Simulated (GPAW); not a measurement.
# Eigenchannels: Ga chain with one Li atom in line

The transmission of a Ga chain with one Li atom in line is taken apart here into eigenchannels, independent ways through the junction (PBE in GPAW, DZP basis). They are numbered by size at each energy, so that one number can stand for different waves at different energies. The atoms stand where they were built, without relaxation. Both spins are treated alike.

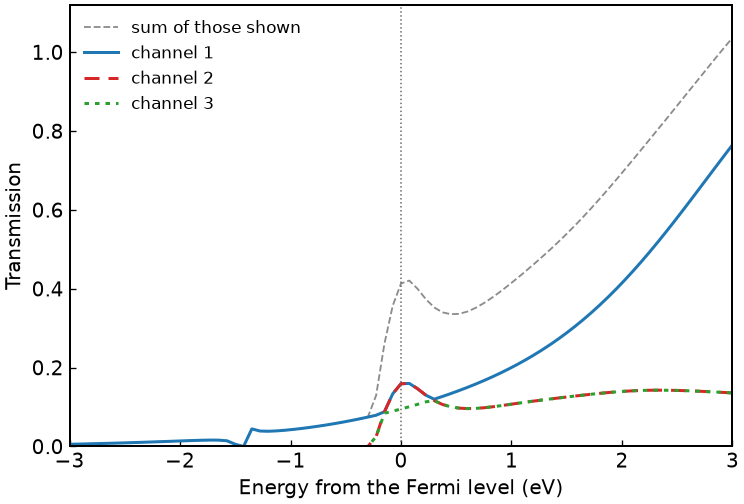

At the Fermi level channel 1, channel 2 and channel 3 pass 0.16, 0.16 and 0.10 of an electron wave for each spin. The leads are straight, evenly spaced chains, which a free chain of such atoms needn't be.

Unless a measurement is named, the values are calculated.

The run (GPAW, transmission, PBE, LCAO, LiGa10, 11 atoms, k-mesh 1×1×3, basis dzp, transverse mesh 1×1) took 36 s on 2 threads of Arm Neoverse V1, shared host.
